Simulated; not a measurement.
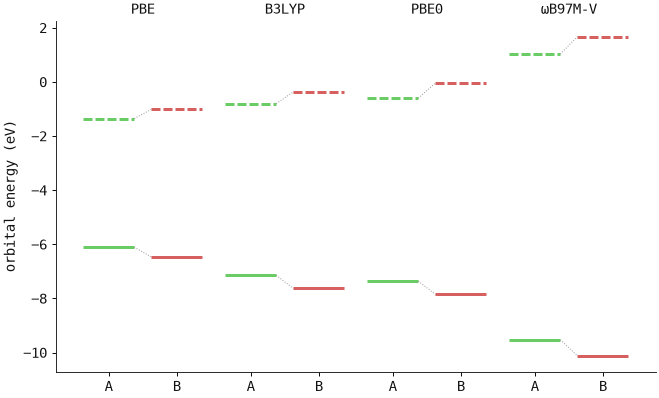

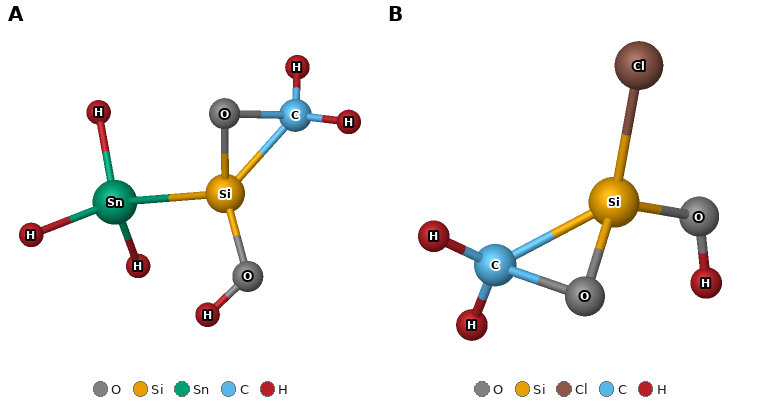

One change: A, CH₆O₂SiSn (SMILES O[Si@]1([SnH3])CO1), becomes B, CH₃ClO₂Si (SMILES O[Si@@]1(Cl)CO1). SnH₃ on Si is replaced by Cl. HOMO (solid) and LUMO (dashed) computed in def2-TZVPP at PBE0-D4/def2-TZVP geometries, both minima by their frequencies, gas phase. Empty levels above zero depend strongly on the basis.

What does the change do to HOMO and LUMO?

PBE: the HOMO falls by 0.36 eV, the LUMO rises by 0.34 eV, and the separation goes from 4.75 to 5.45 eV. B3LYP: the HOMO falls by 0.48 eV, the LUMO rises by 0.43 eV, and the separation goes from 6.34 to 7.26 eV. PBE0: the HOMO falls by 0.49 eV, the LUMO rises by 0.56 eV, and the separation goes from 6.76 to 7.81 eV. ωB97M-V: the HOMO falls by 0.60 eV, the LUMO rises by 0.65 eV, and the separation goes from 10.55 to 11.79 eV.

Do the functionals agree on the effect?

They agree on the direction for both levels; the HOMO shift lies between −0.60 and −0.36 eV and the LUMO shift between 0.34 and 0.65 eV, while the separations themselves differ by up to 6.3 eV between functionals.

Note: core potentials past krypton; spin-orbit coupling is left out, and with Sn it can shift these values.
